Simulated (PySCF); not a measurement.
## NMR shielding calculation of C₅H₁₀BP

- system: C₅H₁₀BP
- method: GIAO OLYP/ANO-RCC-VDZP NMR shielding, non-relativistic, IEF-PCM chloroform (PySCF 2.14.0)

The geometry comes from this level: GFN2-xTB. It belongs to a series of runs on one base structure; here: solvent chloroform; OLYP/ANO-RCC-VDZP. Figures and captions count atoms from 1; the log counts them from 0 in places.

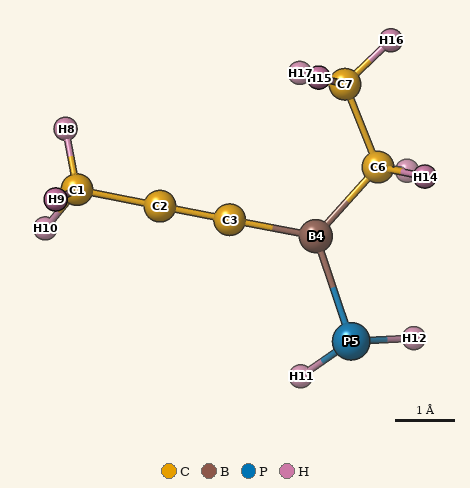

The input geometry (ball-and-stick view, seen on its broad side; atoms are numbered from 1 in the order of the input). Bond lengths as drawn: B–C 1.50 to 1.59 Å, B–P 1.90 Å, C–C 1.21 to 1.53 Å, C–H 1.09 to 1.10 Å and H–P 1.38 Å.

## Results in brief

- outcome: converged
- total energy: −562.498433 hartree
- HOMO: −5.60 eV
- LUMO: −2.13 eV
- dipole moment: 2.52 D
- isotropic shielding, C: 45.2 to 180.5 ppm
- isotropic shielding, B: 25.1 ppm
- isotropic shielding, P: 558.9 ppm
- isotropic shielding, H: 29.0 to 30.7 ppm
- hardware: 1 CPU thread, shared host
- wall time: 43 s
- peak memory: 0.82 GiB

Settings noted for this run: solvent chloroform; OLYP/ANO-RCC-VDZP.

## Input file
```
{"job": {"kind": "nmr", "xc": "OLYP", "basis": "ANO-RCC-VDZP", "solvent": "chloroform", "pop": true}, "charge": 0, "multiplicity": 1}
C      3.281740    -0.007519     0.339092
C      1.864819     0.265795     0.317183
C      0.676029     0.490264     0.303951
B     -0.794379     0.760864     0.284513
P     -1.399572     2.559619     0.367138
C     -1.850373    -0.421484     0.301575
C     -1.274979    -1.817568     0.543248
H      3.471419    -1.059194     0.122326
H      3.680413     0.227155     1.326439
H      3.794026     0.609436    -0.399667
H     -0.576475     3.097555    -0.606676
H     -2.498953     2.445064    -0.466863
H     -2.380865    -0.425145    -0.657645
H     -2.621487    -0.215811     1.052078
H     -0.789819    -1.865732     1.515448
H     -2.056908    -2.574510     0.511346
H     -0.531637    -2.056761    -0.213934
```

The first line tells a small driver script what to run in PySCF; the rest is the geometry in Å.

Command:
```bash
OMP_NUM_THREADS=1 python <driver script> task.json out
```

## What the program printed
```
coarse grid: 14344 points
cycle   1  E = -562.3897804389  dE =  4.761e-01  |g| = 6.317e-01  |ddm| = 5.511e+00
cycle   2  E = -562.2161487622  dE =  1.736e-01  |g| = 9.890e-01  |ddm| = 2.157e+00
cycle   3  E = -562.4779447070  dE = -2.618e-01  |g| = 3.382e-01  |ddm| = 1.575e+00
cycle   4  E = -562.5092310872  dE = -3.129e-02  |g| = 6.154e-02  |ddm| = 3.720e-01
cycle   5  E = -562.5101740180  dE = -9.429e-04  |g| = 2.219e-02  |ddm| = 8.435e-02
cycle   6  E = -562.5103075102  dE = -1.335e-04  |g| = 5.367e-03  |ddm| = 2.920e-02
cycle   7  E = -562.5103153469  dE = -7.837e-06  |g| = 1.438e-03  |ddm| = 7.147e-03
final grid: 132896 points
cycle   8  E = -562.4983908000  dE = -6.620e-05  |g| = 1.154e-02  |ddm| = 7.721e-02
cycle   9  E = -562.4983389737  dE =  5.183e-05  |g| = 1.698e-02  |ddm| = 3.796e-02
cycle  10  E = -562.4984328852  dE = -9.391e-05  |g| = 1.345e-03  |ddm| = 2.381e-02
cycle  11  E = -562.4984332808  dE = -3.956e-07  |g| = 7.174e-04  |ddm| = 1.933e-03
cycle  12  E = -562.4984333936  dE = -1.128e-07  |g| = 2.773e-04  |ddm| = 9.035e-04
cycle  13  E = -562.4984334152  dE = -2.162e-08  |g| = 5.484e-05  |ddm| = 3.413e-04
cycle  14  E = -562.4984334161  dE = -8.865e-10  |g| = 1.291e-05  |ddm| = 7.136e-05
```

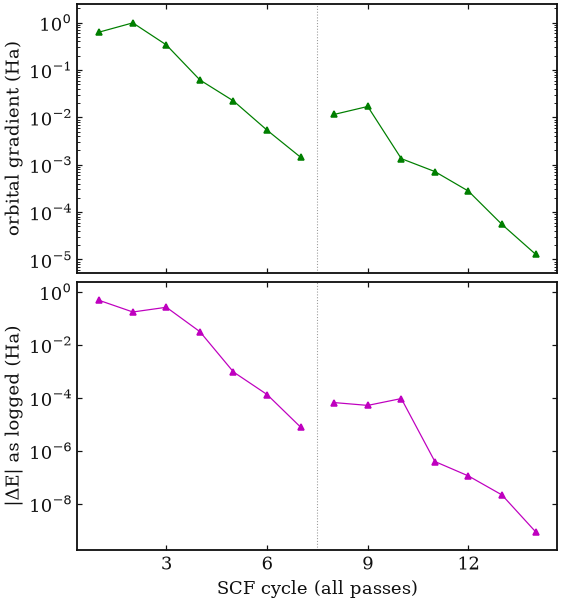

Convergence of the self-consistent field: orbital gradient and size of the energy change against the SCF cycle. The dotted line marks the change from a coarse to the final integration grid. The first 7 cycles use a coarse grid, the final grid takes over at cycle 8, and the field converges after 14 cycles in all.

```
converged SCF energy = -562.4984334161

GIAO shielding tensors (ppm)
atom      isotropic    diamagn.    paramagn.     s11        s22        s33       span
  0 C      180.493     244.323     -63.829    174.603    175.508    191.369     16.765
  1 C       45.178     256.128    -210.950     -4.132     17.324    122.343    126.474
  2 C       99.995     263.721    -163.726     18.455     25.048    256.482    238.027
  3 B       25.118     198.046    -172.928    -57.346     13.736    118.965    176.311
  4 P      558.892     979.789    -420.897    486.377    530.725    659.574    173.197
  5 C      157.714     239.977     -82.263    129.315    167.066    176.760     47.445
  6 C      172.490     238.241     -65.751    162.255    171.110    184.104     21.849
  7 H       29.029      30.839      -1.810     23.971     27.988     35.127     11.156
  8 H       28.997      28.760       0.237     24.635     27.428     34.928     10.293
  9 H       29.004      29.340      -0.336     24.287     27.561     35.164     10.876
 10 H       29.273      32.797      -3.524     24.695     27.821     35.303     10.608
 11 H       29.246      31.644      -2.398     24.741     28.200     34.798     10.057
 12 H       30.051      31.493      -1.442     24.986     30.493     34.675      9.690
 13 H       29.680      29.970      -0.290     24.930     30.592     33.518      8.588
 14 H       30.719      31.521      -0.801     27.422     29.165     35.571      8.148
 15 H       30.655      28.695       1.960     25.751     28.947     37.266     11.515
 16 H       30.397      32.889      -2.492     26.640     29.743     34.808      8.168
```

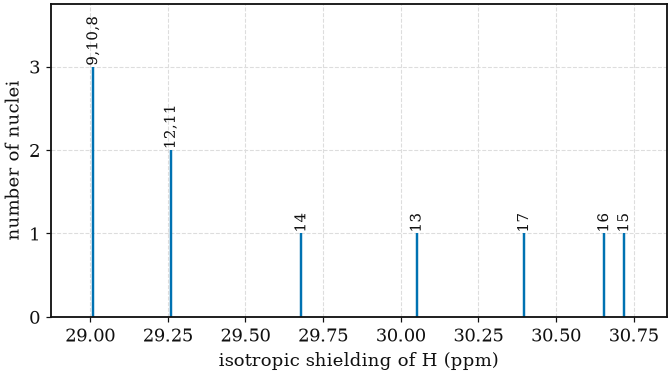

Isotropic shieldings of the hydrogen nuclei in this fixed geometry, labelled by atom number; shielding grows to the right, so chemical shift grows to the left. The least shielded is H9 (29.0 ppm), the most shielded H15 (30.7 ppm).

Hardware used: one thread of AMD EPYC 9R14. The machine was shared with other jobs.
